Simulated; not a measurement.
# Gate voltage at the highest density: 1T-NiS2 monolayer

A layer charged from two gates alike needs a voltage that grows with the carrier density; the slope is e over the total capacitance.

How it was computed: unnamed code, plane waves with PAW datasets (the program's set soft_2), PBE-D3(BJ); isolated slab, charged sheets 5 Å from the outer atoms behind model barriers, atoms held, Fermi-Dirac smearing of 0.02585 eV. The voltage is that of the gates (their mean) against the layer's Fermi level, from the uncharged case, which has a gap of 0.53 eV.

```tsv
run	added electrons (10¹³ per cm²)	gate voltage (V)
run 1	1.00	0.58
run 2	3.00	1.31
run 3	6.00	2.38
run 4	10.00	?
```

Q: Estimate the withheld value from the rows shown.

A least-squares line through the 3 rows shown has slope 0.3597 and intercept 0.2243; no row lies more than 0.01 V off it. The capacitance is 1.602/0.3597 = 4.45 µF/cm², against 3.54 µF/cm² for plates 5 Å apart in vacuum on both sides; it is the larger, as where the added charge has its centre outside the outer atoms (not examined here). The intercept is mostly the shift of the Fermi level from inside the gap to the band edge. At 10.00 it gives 0.3597 × 10.00 + 0.2243 = 3.82 V, beyond the rows fitted. Rounding and scatter of the rows alone allow about ±0.018 V there.

The run itself gives 3.77 V: a miss of −0.05 V, or 1.3 % of the value. The capacitance rises a little towards the highest density.

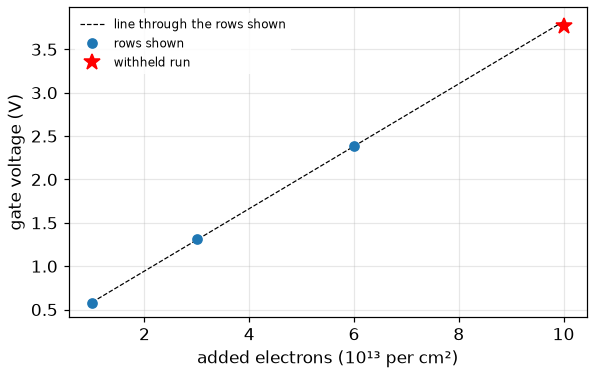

The fit and the withheld run.

**Limits.** The gates are model sheets, not atoms, and low densities sample few k-points.

Measured cost of this study's runs, whether or not they are used above (PBE-D3(BJ), NiS2, 3 atoms, cutoff 420 eV), all on 4 threads of Arm Neoverse V1, shared host:

| run | charge | k-mesh | wall time |
| --- | --- | --- | --- |
| cell relaxation | 0 | 12×12×1 | 12 s |
| SCF, bands and DOS | 0 | 48×48×1 | 53 s |
| SCF | -0.009522 | 48×48×1 | 57 s |
| SCF | -0.028568 | 48×48×1 | 52 s |
| SCF | -0.057136 | 48×48×1 | 51 s |
| SCF | -0.095226 | 48×48×1 | 50 s |
| SCF | +0.009522 | 48×48×1 | 56 s |
| SCF | +0.028568 | 48×48×1 | 54 s |
| SCF, bands and DOS | +0.057136 | 48×48×1 | 64 s |
| SCF, bands and DOS | +0.095226 | 48×48×1 | 61 s |

[Logs are printed without paths, hosts, clocks, repeated set-up lines and the standing remarks that a program may print on its own settings, such as how far it seeks lower states.]
